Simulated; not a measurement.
C$_{3}$H$_{12}$InNOSi

```xyz
19

C     2.0192   -0.1466   -1.5477
N     1.1302    0.0016   -0.4262
C     1.8270    0.2110    0.8141
In   -0.8637   -0.0981   -0.6063
C    -2.1486   -0.3811   -2.2730
O    -1.7579    0.1321    1.1632
Si   -1.5413    0.2899    2.7555
H     1.4656   -0.3017   -2.4778
H     2.6525    0.7436   -1.6867
H     2.6977   -1.0049   -1.4219
H     2.4916   -0.6330    1.0550
H     1.1314    0.3285    1.6468
H     2.4534    1.1156    0.7781
H    -2.8217    0.4727   -2.3488
H    -1.5780   -0.4785   -3.1952
H    -2.7412   -1.2818   -2.1140
H    -2.8574    0.3295    3.4536
H    -0.8050    1.5445    3.1005
H    -0.7539   -0.8434    3.3309
```

Geometry: PBE0-D4/def2-TZVP; core potentials replace the inner electrons of In.

Computed with RKS PBE0-D4/def2-TZVPP.

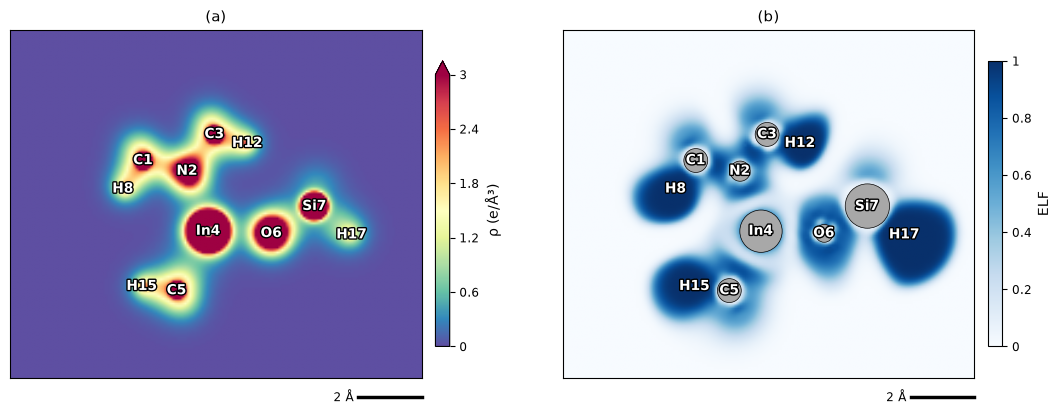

Figure 1. (a) electron density; (b) electron localisation function on the plane of atoms C1, N2 and In4. Grey discs cover the atomic cores in the ELF map.

What do the fields say about this system?

The section cuts through C, N, In, O, Si and H sites.
C–N (1.44 Å): ρ at the midpoint is about 2 e/Å³; the ELF peaks at about 0.90 between the atoms (localised, covalent bonding).
Si–O (1.61 Å): ρ at the midpoint is about 1.2 e/Å³; the ELF peaks at about 0.85 between the atoms; a polar covalent bond.
In–O (2.00 Å): ρ at the midpoint is about 0.73 e/Å³; the ELF peaks at about 0.85 in the valence shell of O, 0.6 Å from its nucleus, and drops to about 0.15 between the two atoms.
In–N (2.00 Å): the density is about 0.8 e/Å³ at the midpoint; the ELF peaks at about 0.85 in the valence shell of N, 0.6 Å from its nucleus, and drops to about 0.15 between the two atoms.
C–In (2.12 Å): ρ is about 0.71 e/Å³ halfway; the ELF peaks at about 0.90 in the valence shell of C, 0.7 Å from its nucleus, and drops to about 0.20 between the two atoms.
The ELF also peaks beside O6, away from the bonds: lone-pair regions.

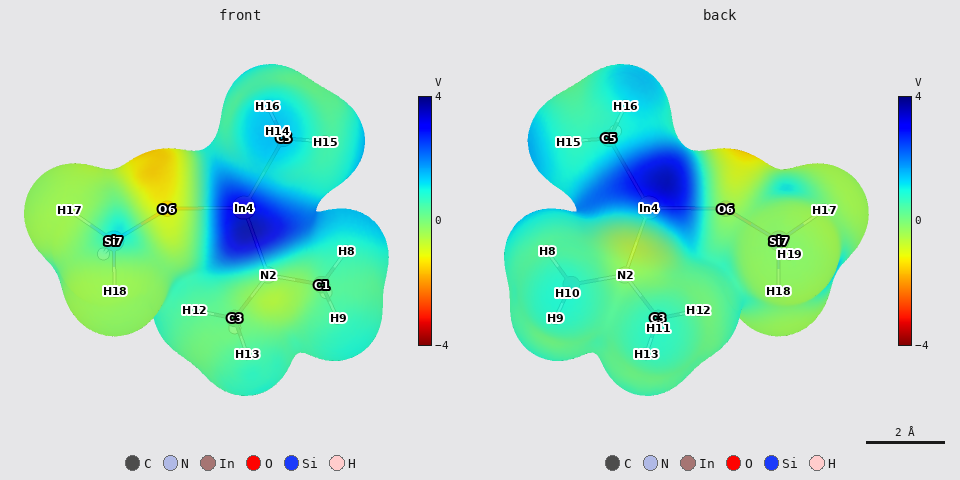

Figure 2. The electrostatic potential painted on the density surface at 0.004 e/bohr³, seen from the front and from behind; red is negative and blue positive.

Where is the surface potential most negative and most positive?

The most negative region (about −1.5 V) lies over O6, the most positive (about +3.5 V) over In4. O6 is a likely acceptor of a hydrogen bond.

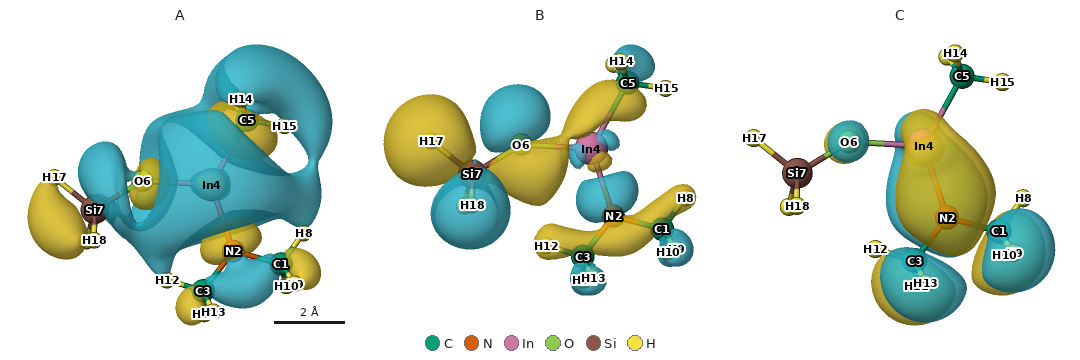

Figure 3. Three frontier orbitals at ±0.05 Å⁻³ᐟ² (yellow and cyan are the two phases), in no order.

Which picture is the HOMO−1, the HOMO and the LUMO?

B is the HOMO−1 (−7.84 eV). By Hirshfeld shares it lies mainly on O6 (about 35 %), Si7 (about 20 %), H17 (about 15 %), H18 (about 5 %) and N2 (about 5 %). C is the HOMO (−6.12 eV). By Hirshfeld shares it lies mainly on N2 (about 55 %), In4 (about 10 %), C3 (about 10 %) and C1 (about 10 %). A is the LUMO (−0.80 eV). Its weight (Hirshfeld) is mainly on In4 (about 45 %), C5 (about 15 %), N2 (about 5 %), Si7 (about 5 %) and O6 (about 5 %).

What is the HOMO–LUMO gap?

5.32 eV between the orbital energies.

Timing: the PBE0-D4/def2-TZVPP single point behind this (19 atoms in its input) took 10 s on one NVIDIA H100 GPU, with 2 threads of AMD EPYC 7R13. Launch command: `dft run in.yaml --threads 2 --pin off --events-out ev --progress --plain --max-ram 32768MiB --backend cuda --devices 0, --max-vram 18GiB`. The host and GPU were shared with other jobs. The program was a development build.
